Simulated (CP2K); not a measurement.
# Core excitations of aminoacetonitrile at the C K edge

Aminoacetonitrile (C₂H₄N₂) as a free molecule: its C 1s excitations, computed by linear-response time-dependent DFT in CP2K (PBE with 45 % exact exchange, aug-cc-pVDZ basis) at a relaxed geometry; the core level is corrected by the GW2X method. Each line is drawn as a Gaussian of 0.5 eV full width. Dashed lines mark the ionisation thresholds.

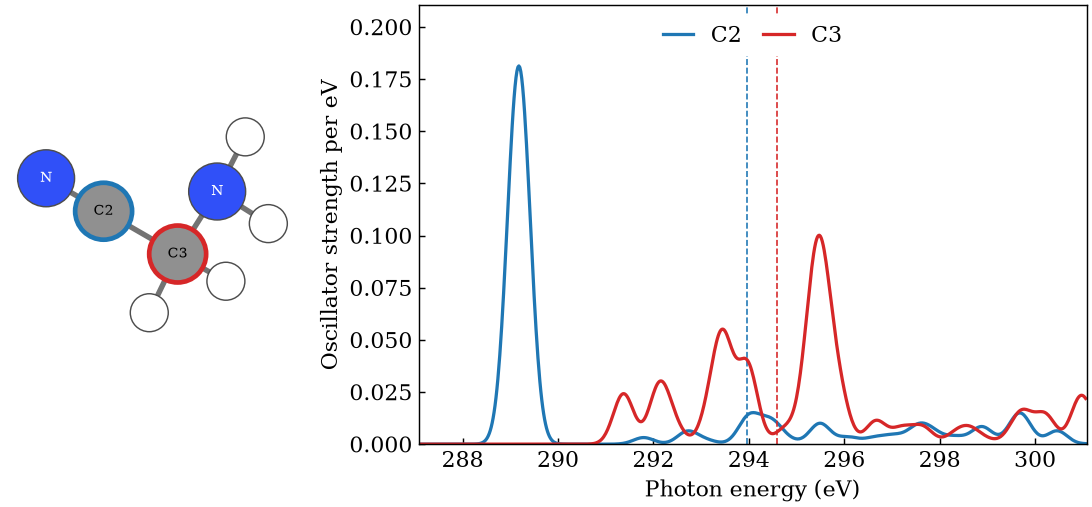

The first maxima lie at 289.2 eV for C2 (bonded to C and N) and 291.4 eV for C3 (bonded to C, N and two H). The level of C3 is the deepest: its ionisation energy, 294.6 eV, exceeds that of C2 by 0.6 eV. Against measured spectra such C 1s lines come out up to 2.5 eV too high, by how much varies from molecule to molecule. Vibrations aren't included. Above the threshold the continuum is cut into single lines by the finite basis, so their positions mean little.

Cost of the run (CP2K, core-level spectrum, PBEh(45%), all-electron, C2H4N2, 8 atoms, basis aug-cc-pVDZ): 17 s of wall time on 2 threads of Arm Neoverse V2, shared host.
